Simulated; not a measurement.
```xyz
11
charge 0, multiplicity 1
H    -0.0228   -0.0965    1.4570
C     0.3144    1.2710   -0.4092
C     0.5738    0.0855   -0.9749
H     1.5523   -0.0903   -1.4140
N    -0.2982   -0.9645   -1.1163
H     0.1251   -1.8692   -1.2335
O    -0.6518   -0.6893    1.8918
H     1.0666    2.0467   -0.4119
H    -0.6648    1.5145   -0.0111
H    -1.0674   -0.9835   -0.4621
H    -0.9274   -0.2243    2.6842
```

What structure does this define?

The species is C₂H₇NO. Judged by distances it falls into 2 fragments: H2O, C2H5N. The point group is C1. Coordination, clear cases only: 2 C trigonal planar; 1 O bent.

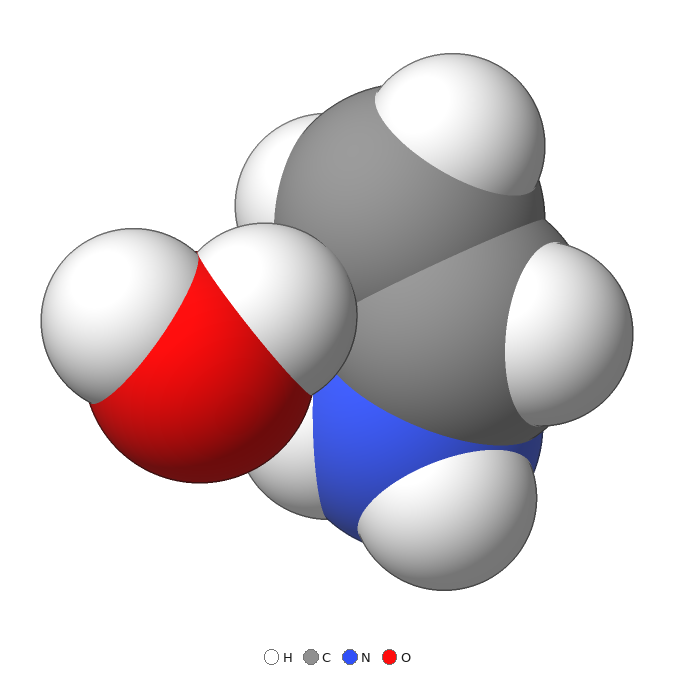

(Drawn from a calculation with the program.)

Time and hardware: the B3LYP-D4/def2-TZVPP run behind this (11 atoms in its input) took 1.6 s (wall time) on 4 threads (processor not recorded). The program was a development build.
